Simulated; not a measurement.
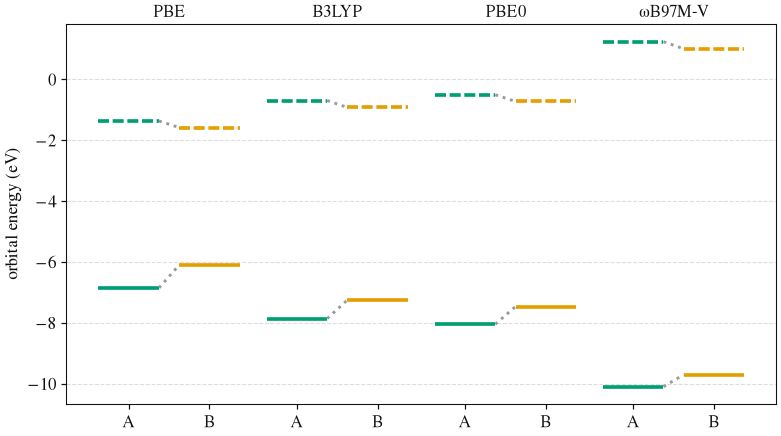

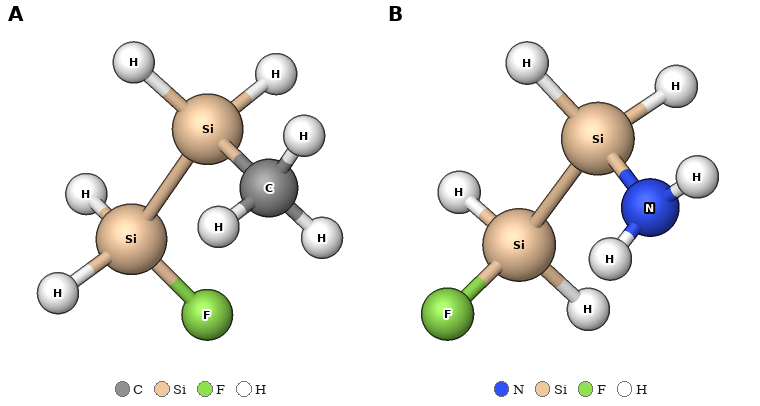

One change: A, CH₇FSi₂ (SMILES C[SiH2][SiH2]F), becomes B, Si₂NH₆F (SMILES N[SiH2][SiH2]F). CH₃ on Si is replaced by NH₂. HOMO (solid) and LUMO (dashed) computed in def2-TZVPP at PBE0-D4/def2-TZVP geometries, both minima by their frequencies, gas phase. Empty levels above zero depend strongly on the basis.

### What does the change do to HOMO and LUMO?

PBE: the HOMO rises by 0.75 eV, the LUMO falls by 0.22 eV, and the separation goes from 5.49 to 4.52 eV. B3LYP: the HOMO rises by 0.61 eV, the LUMO falls by 0.23 eV, and the separation goes from 7.16 to 6.33 eV. PBE0: the HOMO rises by 0.58 eV, the LUMO falls by 0.22 eV, and the separation goes from 7.54 to 6.74 eV. ωB97M-V: the HOMO rises by 0.39 eV, the LUMO falls by 0.23 eV, and the separation goes from 11.34 to 10.71 eV.

### Do the functionals agree on the effect?

They agree on the direction for both levels; the HOMO shift lies between 0.39 and 0.75 eV and the LUMO shift between −0.23 and −0.22 eV, while the separations themselves differ by up to 6.2 eV between functionals.

Caveats: one conformer of each flexible molecule.
